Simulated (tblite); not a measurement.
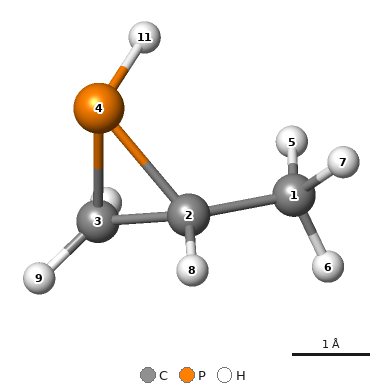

This is the input geometry for a relaxation of C₃H₇P. A ball-and-stick model, seen face on.

Method: GFN2-xTB geometry optimisation, gas phase (tblite).

```xyz
11

C     1.2908    0.1744   -0.1486
C     0.0027    0.0744    0.6047
C    -1.1156   -0.7580    0.0936
P    -1.4375    1.0677    0.0781
H     1.1278    0.1744   -1.2251
H     1.9280   -0.6695    0.0937
H     1.8139    1.0993    0.1182
H     0.1925    0.0548    1.6882
H    -1.7050   -1.3261    0.8044
H    -1.0502   -1.2109   -0.8847
H    -1.0418    1.3222   -1.2485
```

Question: Predict the outcome.

Answer: The energy falls by 4.99 kJ/mol in 25 geometry steps. H8 moves most after the best rigid fit: 0.050 Å. By element the largest moves are H 0.050 Å, P 0.048 Å, C 0.029 Å. Some distances before and after: C2–P4 1.827 → 1.855 Å, C2–C3 1.485 → 1.500 Å, C1–C2 1.496 → 1.507 Å, C1–H7 1.096 → 1.089 Å. Among the angles between lasting bonds that change: C2–P4–H11 98.5° → 94.5°, C3–P4–H11 97.9° → 94.6°, C1–C2–H8 110.4° → 113.4°. The run took 0.07 s on 1 thread of Arm Neoverse V2 (shared host).

Step by step:

| step | E − E(0), kJ/mol |
| --- | --- |
| 0 | 0.00 |
| 1 | -2.11 |
| 2 | -3.11 |
| 3 | -3.98 |
| 4 | -4.38 |
| 5 | -4.66 |
| 6 | -4.76 |
| 7 | -4.82 |
| 8 | -4.85 |
| 9 | -4.87 |
| 10 | -4.89 |
| 11 | -4.91 |
| 12 | -4.92 |
| 13 | -4.93 |
| 14 | -4.94 |
| 15 | -4.95 |
| 16 | -4.96 |
| 17 | -4.97 |
| 18 | -4.97 |
| 19 | -4.98 |
| 20 | -4.98 |
| 21 | -4.98 |
| 22 | -4.98 |
| 23 | -4.99 |
| 24 | -4.99 |
| 25 | -4.99 |

Final geometry:

```xyz
11

C     1.2980    0.1754   -0.1575
C     0.0043    0.0969    0.6106
C    -1.1281   -0.7339    0.0845
P    -1.4805    1.0823    0.0945
H     1.1110    0.1731   -1.2301
H     1.9256   -0.6828    0.0837
H     1.8455    1.0812    0.0973
H     0.1426    0.0610    1.6881
H    -1.6862   -1.3317    0.7936
H    -1.0022   -1.2115   -0.8774
H    -1.0245    1.2928   -1.2133
```

After the run, drawn alike:

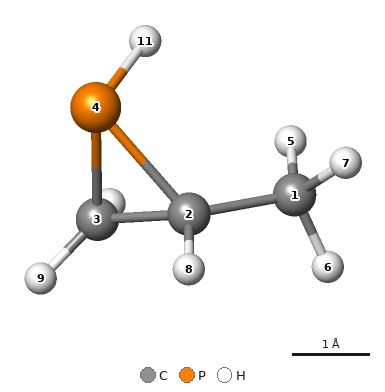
